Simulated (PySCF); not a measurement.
Geometry relaxation of C2H9NO3Si

C2H9NO3Si, SMILES CO[Si](N)(O)OC, computed with PBE0-D3(BJ)/def2-SVP geometry optimisation, gas phase (PySCF 2.14.0).

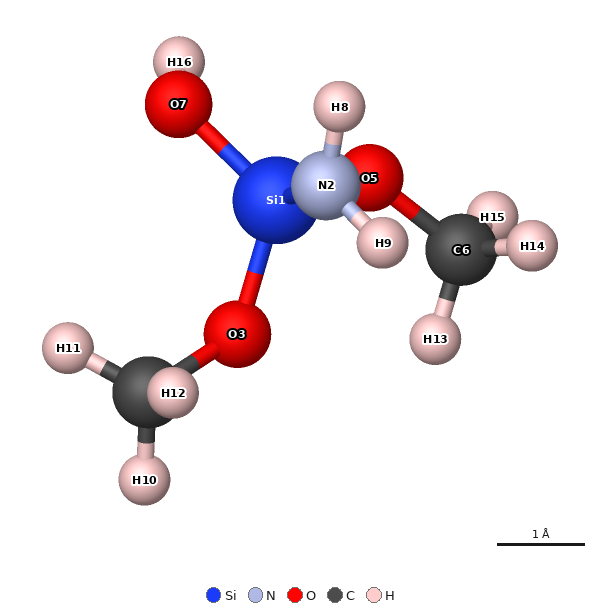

Figure 1. The starting structure (ball-and-stick view, seen at a tilt; atoms are numbered from 1 in the order of the input).

## The input
```
{"job": {"xc": "PBE0", "basis": "def2-SVP", "d3": "d3bj", "grid": 2, "kind": "geom", "shake": 0.01}, "charge": 0, "multiplicity": 1}
Si     0.071980    -0.668118     0.079261
N     -1.084955    -0.746164     1.372610
O      0.845454     0.759220     0.199458
C      1.640184     1.191880     1.313958
O     -0.508430    -0.678507    -1.468373
C     -1.177625     0.362802    -2.132347
O      0.963683    -1.987399     0.218074
H     -1.522052    -1.612432     1.550513
H     -1.705531     0.032776     1.568945
H      1.997364     2.178799     1.100028
H      2.423708     0.500117     1.522645
H      0.982893     1.238249     2.214141
H     -0.672605     1.314663    -2.022214
H     -2.207061     0.473973    -1.737065
H     -1.222194     0.079927    -3.186190
H      1.163734    -2.451101    -0.571299
```

The first line tells a small driver script what to run in PySCF; the rest is the geometry in Å.

Run on 1 CPU thread, shared host.

Launched with:
```bash
OMP_NUM_THREADS=1 python <driver script> task.json out
```

## Output
```
step   0  E = -650.81155176  max force = 0.053139
step   1  E = -650.81903429  max force = 0.009824
step   2  E = -650.81928610  max force = 0.001371
step   3  E = -650.81934102  max force = 0.000737
step   4  E = -650.81937445  max force = 0.001233
step   5  E = -650.81940549  max force = 0.000963
step   6  E = -650.81942622  max force = 0.000708
step   7  E = -650.81944082  max force = 0.000501
step   8  E = -650.81945063  max force = 0.000478
step   9  E = -650.81945910  max force = 0.000564
step  10  E = -650.81946734  max force = 0.000822
step  11  E = -650.81947522  max force = 0.000756
step  12  E = -650.81948107  max force = 0.000409
optimisation converged
```

## Trajectory as extended XYZ (Å, eV, eV/Å), 13 frames, from step=0 to step=12
```
16
Properties=species:S:1:pos:R:3:forces:R:3 step=0 energy=-17709.48436
Si    0.0720   -0.6681    0.0793   -1.9465   1.0337   0.2981
N    -1.0850   -0.7462    1.3726    0.9435   1.2414  -0.6989
O     0.8455    0.7592    0.1995    1.1402   0.9055   0.6249
C     1.6402    1.1919    1.3140   -2.7325  -0.4919  -0.3183
O    -0.5084   -0.6785   -1.4684    0.0196   0.0058  -0.0517
C    -1.1776    0.3628   -2.1324   -0.2820  -0.9491   0.4735
O     0.9637   -1.9874    0.2181    0.7167  -0.8421   1.2729
H    -1.5220   -1.6124    1.5505   -0.6148  -1.1788   0.3095
H    -1.7055    0.0328    1.5690    0.1148  -0.0689  -0.0532
H     1.9974    2.1788    1.1000    0.5417   0.8320  -0.1885
H     2.4237    0.5001    1.5227    1.1208  -0.6999   0.1375
H     0.9829    1.2383    2.2141    0.3559   0.0601  -0.1779
H    -0.6726    1.3147   -2.0222    0.4040   0.5830   0.0254
H    -2.2071    0.4740   -1.7371    0.0263   0.0312  -0.1588
H    -1.2222    0.0799   -3.1862   -0.1581   0.1688  -0.3301
H     1.1637   -2.4511   -0.5713    0.3504  -0.6308  -1.1643
16
Properties=species:S:1:pos:R:3:forces:R:3 step=1 energy=-17709.68797
Si    0.0332   -0.7267    0.0615    0.2242   0.0331   0.0663
N    -1.0370   -0.7856    1.3895   -0.1103  -0.0623  -0.0548
O     0.8586    0.7081    0.1555   -0.3259  -0.2033  -0.3009
C     1.5431    1.1322    1.2892    0.5052   0.1540   0.0663
O    -0.5584   -0.7780   -1.4792   -0.0476  -0.0200  -0.0068
C    -1.2334    0.2588   -2.1264    0.0476   0.1783  -0.1008
O     0.9684   -2.0773    0.1895    0.0521  -0.1119  -0.0223
H    -1.4741   -1.6659    1.6386    0.0269   0.0372   0.0141
H    -1.6294    0.0026    1.6169    0.0023   0.0321   0.0191
H     1.9401    2.1465    1.1072   -0.0622  -0.0626   0.0517
H     2.4065    0.4748    1.5122   -0.0746   0.0432   0.0140
H     0.9075    1.1606    2.1858   -0.1321  -0.0050   0.1200
H    -0.6986    1.2225   -2.0259   -0.0414  -0.0703  -0.0032
H    -2.2577    0.3931   -1.7338   -0.0261  -0.0113   0.0225
H    -1.3144    0.0240   -3.2007    0.0004  -0.0121   0.0538
H     1.2616   -2.4408   -0.6527   -0.0385   0.0809   0.0609
16
Properties=species:S:1:pos:R:3:forces:R:3 step=2 energy=-17709.69482
Si    0.0368   -0.7398    0.0619    0.0705   0.0556   0.0454
N    -1.0441   -0.7923    1.3830   -0.0572  -0.0298  -0.0490
O     0.8533    0.6978    0.1469   -0.0060  -0.0247  -0.0188
C     1.5469    1.1364    1.2808    0.0557   0.0247   0.0685
O    -0.5619   -0.7819   -1.4777   -0.0182  -0.0225  -0.0148
C    -1.2284    0.2667   -2.1188    0.0003   0.0466  -0.0154
O     0.9710   -2.0918    0.1925   -0.0095  -0.0289   0.0282
H    -1.4824   -1.6690    1.6391    0.0121   0.0108   0.0200
H    -1.6314    0.0009    1.6092    0.0237   0.0027   0.0036
H     1.9226    2.1570    1.1037   -0.0378  -0.0181  -0.0214
H     2.4169    0.4926    1.5072   -0.0353  -0.0037  -0.0316
H     0.9047    1.1537    2.1798    0.0003  -0.0064  -0.0141
H    -0.6823    1.2217   -2.0223    0.0004  -0.0164   0.0093
H    -2.2481    0.4111   -1.7155    0.0012  -0.0015   0.0046
H    -1.3222    0.0307   -3.1903   -0.0053  -0.0088   0.0052
H     1.2646   -2.4448   -0.6522    0.0051   0.0204  -0.0198
16
Properties=species:S:1:pos:R:3:forces:R:3 step=3 energy=-17709.69632
Si    0.0370   -0.7455    0.0634   -0.0176   0.0377   0.0225
N    -1.0504   -0.7978    1.3792   -0.0225  -0.0177  -0.0366
O     0.8475    0.6942    0.1452    0.0253  -0.0027   0.0121
C     1.5452    1.1370    1.2764   -0.0379  -0.0038   0.0195
O    -0.5648   -0.7851   -1.4759   -0.0009  -0.0288  -0.0149
C    -1.2227    0.2719   -2.1135   -0.0029   0.0004   0.0132
O     0.9712   -2.0978    0.1945   -0.0143  -0.0044   0.0213
H    -1.4867   -1.6727    1.6432    0.0090   0.0032   0.0153
H    -1.6330   -0.0018    1.6066    0.0183   0.0010   0.0054
H     1.9014    2.1629    1.0973   -0.0001   0.0098  -0.0014
H     2.4227    0.5012    1.4892    0.0070  -0.0009  -0.0064
H     0.9082    1.1411    2.1799    0.0184  -0.0052  -0.0202
H    -0.6630    1.2184   -2.0203    0.0050   0.0086   0.0009
H    -2.2373    0.4289   -1.7017    0.0037   0.0033  -0.0011
H    -1.3279    0.0347   -3.1834   -0.0051  -0.0020  -0.0053
H     1.2687   -2.4409   -0.6529    0.0147   0.0016  -0.0243
16
Properties=species:S:1:pos:R:3:forces:R:3 step=4 energy=-17709.69723
Si    0.0334   -0.7487    0.0639   -0.0490   0.0090   0.0108
N    -1.0565   -0.8032    1.3767   -0.0039  -0.0040  -0.0231
O     0.8402    0.6924    0.1455    0.0404   0.0142   0.0245
C     1.5435    1.1361    1.2740   -0.0634  -0.0182  -0.0267
O    -0.5699   -0.7888   -1.4756    0.0100  -0.0104  -0.0067
C    -1.2178    0.2759   -2.1117   -0.0017  -0.0170   0.0147
O     0.9688   -2.1005    0.1938   -0.0046  -0.0001  -0.0029
H    -1.4880   -1.6768    1.6515    0.0067  -0.0012   0.0073
H    -1.6329   -0.0046    1.6100    0.0090   0.0012   0.0099
H     1.8787    2.1696    1.1001    0.0118   0.0141   0.0053
H     2.4327    0.5118    1.4687    0.0222   0.0018   0.0029
H     0.9163    1.1200    2.1834    0.0098  -0.0044  -0.0021
H    -0.6430    1.2139   -2.0261    0.0032   0.0107  -0.0041
H    -2.2262    0.4495   -1.6916    0.0014   0.0046  -0.0009
H    -1.3364    0.0355   -3.1795   -0.0025   0.0027  -0.0046
H     1.2730   -2.4331   -0.6559    0.0106  -0.0030  -0.0042
16
Properties=species:S:1:pos:R:3:forces:R:3 step=5 energy=-17709.69807
Si    0.0267   -0.7512    0.0637   -0.0479  -0.0251  -0.0014
N    -1.0628   -0.8095    1.3754    0.0054   0.0104  -0.0097
O     0.8306    0.6913    0.1467    0.0355   0.0173   0.0129
C     1.5402    1.1328    1.2717   -0.0495  -0.0151  -0.0407
O    -0.5771   -0.7918   -1.4762    0.0144   0.0171   0.0058
C    -1.2123    0.2812   -2.1122   -0.0024  -0.0215   0.0067
O     0.9646   -2.1021    0.1907    0.0016   0.0063  -0.0199
H    -1.4865   -1.6821    1.6639    0.0036  -0.0052  -0.0009
H    -1.6295   -0.0081    1.6214    0.0020  -0.0017   0.0113
H     1.8472    2.1773    1.1105    0.0112   0.0102   0.0100
H     2.4475    0.5273    1.4404    0.0204   0.0043   0.0069
H     0.9284    1.0851    2.1899    0.0026  -0.0036   0.0106
H    -0.6190    1.2088   -2.0392    0.0005   0.0050  -0.0045
H    -2.2124    0.4770   -1.6821    0.0004   0.0033   0.0005
H    -1.3480    0.0357   -3.1769   -0.0001   0.0036  -0.0013
H     1.2785   -2.4228   -0.6605    0.0024  -0.0052   0.0136
16
Properties=species:S:1:pos:R:3:forces:R:3 step=6 energy=-17709.69864
Si    0.0208   -0.7525    0.0624   -0.0237  -0.0364  -0.0081
N    -1.0662   -0.8142    1.3749    0.0036   0.0141   0.0003
O     0.8237    0.6909    0.1477    0.0216   0.0084  -0.0037
C     1.5372    1.1288    1.2708   -0.0173  -0.0032  -0.0233
O    -0.5829   -0.7913   -1.4777    0.0132   0.0288   0.0140
C    -1.2091    0.2865   -2.1144   -0.0035  -0.0158  -0.0021
O     0.9601   -2.1031    0.1860    0.0017   0.0115  -0.0197
H    -1.4828   -1.6867    1.6732    0.0016  -0.0061  -0.0052
H    -1.6233   -0.0111    1.6360   -0.0016  -0.0031   0.0086
H     1.8180    2.1834    1.1261    0.0024   0.0030   0.0075
H     2.4619    0.5431    1.4163    0.0085   0.0041   0.0038
H     0.9401    1.0494    2.1964   -0.0021  -0.0035   0.0117
H    -0.6022    1.2063   -2.0535   -0.0014   0.0002  -0.0022
H    -2.2020    0.4999   -1.6761   -0.0004   0.0013   0.0015
H    -1.3589    0.0361   -3.1761    0.0006   0.0024   0.0013
H     1.2817   -2.4165   -0.6650   -0.0033  -0.0057   0.0155
16
Properties=species:S:1:pos:R:3:forces:R:3 step=7 energy=-17709.69903
Si    0.0170   -0.7529    0.0601    0.0026  -0.0246  -0.0084
N    -1.0671   -0.8178    1.3740   -0.0010   0.0105   0.0068
O     0.8209    0.6905    0.1486    0.0065  -0.0082  -0.0162
C     1.5352    1.1245    1.2717    0.0111   0.0098   0.0055
O    -0.5864   -0.7874   -1.4798    0.0081   0.0258   0.0121
C    -1.2084    0.2924   -2.1170   -0.0045  -0.0073  -0.0056
O     0.9555   -2.1044    0.1799    0.0004   0.0122  -0.0098
H    -1.4780   -1.6909    1.6779    0.0004  -0.0044  -0.0059
H    -1.6146   -0.0137    1.6513   -0.0028  -0.0033   0.0027
H     1.7899    2.1884    1.1457   -0.0059  -0.0029   0.0027
H     2.4764    0.5600    1.3965   -0.0037   0.0023  -0.0019
H     0.9514    1.0127    2.2026   -0.0031  -0.0033   0.0057
H    -0.5927    1.2071   -2.0669   -0.0016  -0.0025   0.0007
H    -2.1955    0.5178   -1.6716   -0.0006  -0.0004   0.0019
H    -1.3696    0.0376   -3.1760    0.0003   0.0009   0.0023
H     1.2820   -2.4150   -0.6701   -0.0061  -0.0045   0.0073
16
Properties=species:S:1:pos:R:3:forces:R:3 step=8 energy=-17709.69930
Si    0.0166   -0.7527    0.0569    0.0164  -0.0003  -0.0031
N    -1.0659   -0.8200    1.3716   -0.0028   0.0034   0.0096
O     0.8230    0.6897    0.1493   -0.0021  -0.0217  -0.0171
C     1.5351    1.1205    1.2746    0.0219   0.0155   0.0246
O    -0.5868   -0.7809   -1.4825    0.0034   0.0114   0.0021
C    -1.2102    0.2983   -2.1184   -0.0050   0.0005  -0.0030
O     0.9518   -2.1065    0.1727    0.0013   0.0075   0.0012
H    -1.4738   -1.6941    1.6768   -0.0005  -0.0017  -0.0040
H    -1.6056   -0.0157    1.6627   -0.0033  -0.0022  -0.0034
H     1.7652    2.1921    1.1665   -0.0094  -0.0051  -0.0014
H     2.4903    0.5761    1.3833   -0.0094   0.0006  -0.0059
H     0.9613    0.9793    2.2080   -0.0021  -0.0027  -0.0016
H    -0.5916    1.2115   -2.0755   -0.0011  -0.0021   0.0021
H    -2.1934    0.5282   -1.6669   -0.0008  -0.0011   0.0015
H    -1.3792    0.0409   -3.1755   -0.0003   0.0002   0.0017
H     1.2791   -2.4179   -0.6764   -0.0063  -0.0021  -0.0032
16
Properties=species:S:1:pos:R:3:forces:R:3 step=9 energy=-17709.69953
Si    0.0193   -0.7523    0.0524    0.0165   0.0259   0.0047
N    -1.0631   -0.8217    1.3669   -0.0004  -0.0043   0.0098
O     0.8301    0.6876    0.1501   -0.0042  -0.0282  -0.0092
C     1.5367    1.1161    1.2797    0.0171   0.0137   0.0290
O    -0.5842   -0.7720   -1.4863    0.0002  -0.0072  -0.0123
C    -1.2141    0.3054   -2.1179   -0.0054   0.0070   0.0032
O     0.9490   -2.1099    0.1630    0.0045  -0.0008   0.0099
H    -1.4700   -1.6968    1.6704   -0.0014   0.0009  -0.0008
H    -1.5959   -0.0174    1.6699   -0.0036  -0.0005  -0.0084
H     1.7395    2.1950    1.1906   -0.0079  -0.0039  -0.0033
H     2.5057    0.5941    1.3739   -0.0087  -0.0005  -0.0071
H     0.9715    0.9437    2.2134    0.0001  -0.0017  -0.0067
H    -0.5974    1.2200   -2.0789   -0.0001  -0.0003   0.0021
H    -2.1948    0.5331   -1.6599   -0.0007  -0.0011   0.0007
H    -1.3893    0.0478   -3.1739   -0.0008   0.0003   0.0003
H     1.2730   -2.4239   -0.6863   -0.0051   0.0008  -0.0119
16
Properties=species:S:1:pos:R:3:forces:R:3 step=10 energy=-17709.69976
Si    0.0253   -0.7520    0.0462    0.0050   0.0423   0.0109
N    -1.0590   -0.8234    1.3593    0.0055  -0.0100   0.0084
O     0.8419    0.6839    0.1514   -0.0010  -0.0243   0.0037
C     1.5400    1.1109    1.2873    0.0018   0.0054   0.0180
O    -0.5785   -0.7612   -1.4921   -0.0002  -0.0235  -0.0244
C    -1.2201    0.3142   -2.1144   -0.0053   0.0115   0.0097
O     0.9475   -2.1148    0.1497    0.0081  -0.0094   0.0136
H    -1.4669   -1.6993    1.6592   -0.0022   0.0025   0.0022
H    -1.5864   -0.0191    1.6712   -0.0040   0.0012  -0.0109
H     1.7114    2.1966    1.2184   -0.0031  -0.0003  -0.0025
H     2.5234    0.6146    1.3676   -0.0031  -0.0005  -0.0052
H     0.9829    0.9044    2.2190    0.0021  -0.0004  -0.0078
H    -0.6096    1.2329   -2.0752    0.0006   0.0020   0.0012
H    -2.1993    0.5327   -1.6488   -0.0005  -0.0005  -0.0001
H    -1.4004    0.0601   -3.1705   -0.0010   0.0008  -0.0010
H     1.2639   -2.4317   -0.7012   -0.0028   0.0033  -0.0157
16
Properties=species:S:1:pos:R:3:forces:R:3 step=11 energy=-17709.69997
Si    0.0335   -0.7522    0.0387   -0.0108   0.0389   0.0115
N    -1.0540   -0.8258    1.3494    0.0118  -0.0109   0.0063
O     0.8566    0.6785    0.1531    0.0043  -0.0100   0.0147
C     1.5442    1.1049    1.2962   -0.0140  -0.0052  -0.0019
O    -0.5703   -0.7499   -1.4996    0.0017  -0.0295  -0.0273
C    -1.2273    0.3243   -2.1074   -0.0043   0.0126   0.0126
O     0.9479   -2.1207    0.1334    0.0090  -0.0136   0.0107
H    -1.4647   -1.7019    1.6447   -0.0025   0.0024   0.0033
H    -1.5787   -0.0213    1.6654   -0.0041   0.0018  -0.0098
H     1.6832    2.1962    1.2470    0.0025   0.0037   0.0003
H     2.5413    0.6357    1.3641    0.0038   0.0001  -0.0011
H     0.9950    0.8646    2.2243    0.0029   0.0006  -0.0046
H    -0.6263    1.2490   -2.0632    0.0007   0.0032   0.0000
H    -2.2058    0.5278   -1.6332   -0.0003   0.0003  -0.0005
H    -1.4118    0.0786   -3.1647   -0.0009   0.0013  -0.0015
H     1.2534   -2.4390   -0.7210    0.0002   0.0044  -0.0126
16
Properties=species:S:1:pos:R:3:forces:R:3 step=12 energy=-17709.70013
Si    0.0405   -0.7531    0.0321   -0.0178   0.0165   0.0057
N    -1.0497   -0.8289    1.3406    0.0136  -0.0063   0.0050
O     0.8680    0.6735    0.1546    0.0061   0.0064   0.0160
C     1.5473    1.0999    1.3029   -0.0184  -0.0103  -0.0160
O    -0.5631   -0.7421   -1.5068    0.0036  -0.0210  -0.0177
C    -1.2332    0.3330   -2.0988   -0.0024   0.0097   0.0089
O     0.9503   -2.1253    0.1191    0.0048  -0.0098   0.0030
H    -1.4634   -1.7049    1.6322   -0.0019   0.0005   0.0016
H    -1.5757   -0.0244    1.6546   -0.0036   0.0007  -0.0056
H     1.6640    2.1943    1.2671    0.0048   0.0047   0.0024
H     2.5536    0.6499    1.3634    0.0070   0.0006   0.0026
H     1.0034    0.8368    2.2277    0.0020   0.0006   0.0004
H    -0.6405    1.2628   -2.0468    0.0002   0.0025  -0.0005
H    -2.2111    0.5217   -1.6174   -0.0001   0.0007  -0.0001
H    -1.4206    0.0983   -3.1580   -0.0007   0.0013  -0.0008
H     1.2463   -2.4425   -0.7393    0.0028   0.0033  -0.0048
```

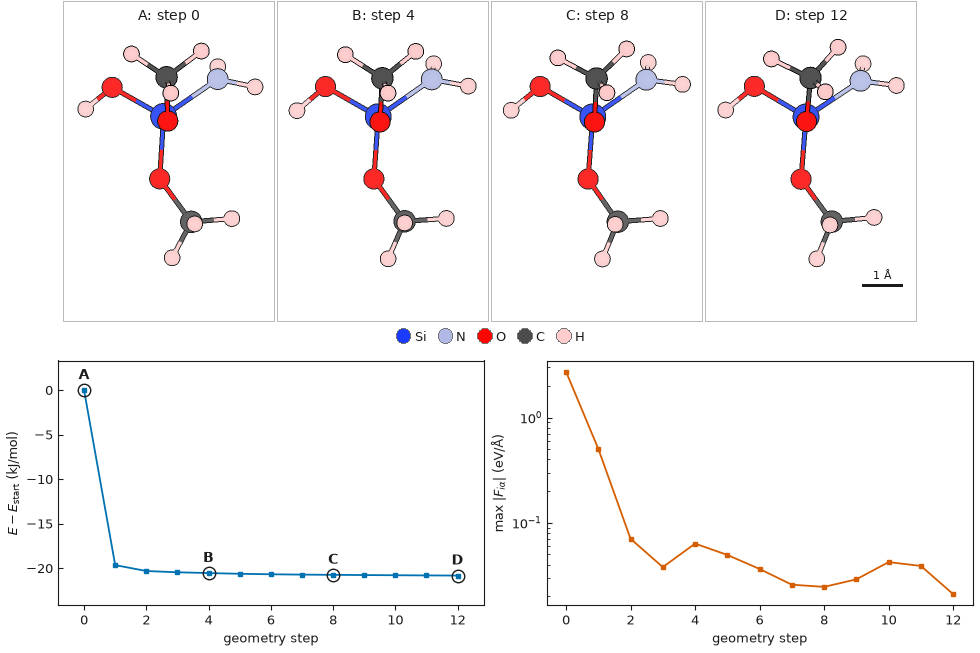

Figure 2. Frames of the relaxation (ball-and-stick view, seen at an oblique angle) above the curves, on which the letters mark them (steps are counted from 0).

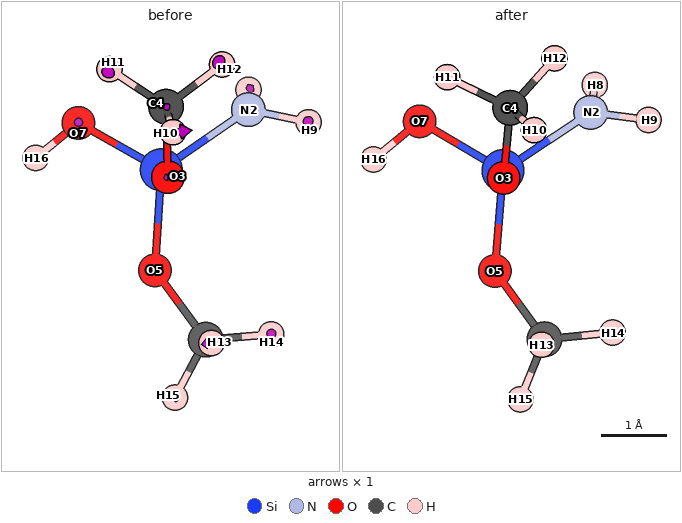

Figure 3. Before (left) and after (right) the relaxation, at one scale (ball-and-stick view, seen at an oblique angle). The pink arrows give the displacements, at true length. Over 12 geometry steps the energy falls by 20.8 kJ/mol. The largest force component goes from 2.7 to 0.021 eV/Å. The atom that moves furthest after the best rigid fit is H10 (0.33 Å). Largest moves by element: H 0.33 Å, O 0.12 Å, C 0.08 Å, N 0.06 Å, Si 0.05 Å. Among the contacts that change: Si1–O7 1.598 → 1.649 Å, O3–C4 1.436 → 1.401 Å, Si1–N2 1.737 → 1.705 Å, C4–H10 1.071 → 1.101 Å. Among the angles that change: H10–C4–H11 113.1° → 108.1°, O3–C4–H12 108.2° → 112.0°, Si1–O7–H16 117.0° → 113.4°. (Atoms are counted from 1 in the order of the input.)

## Summary

- outcome: converged
- total energy: −650.819481 hartree
- dipole moment: 1.46 D
- point group: C1
- wall time: 4.2 min
- peak memory: 0.76 GiB

Hardware used: one thread of Arm Neoverse N1. The machine was shared with other jobs.
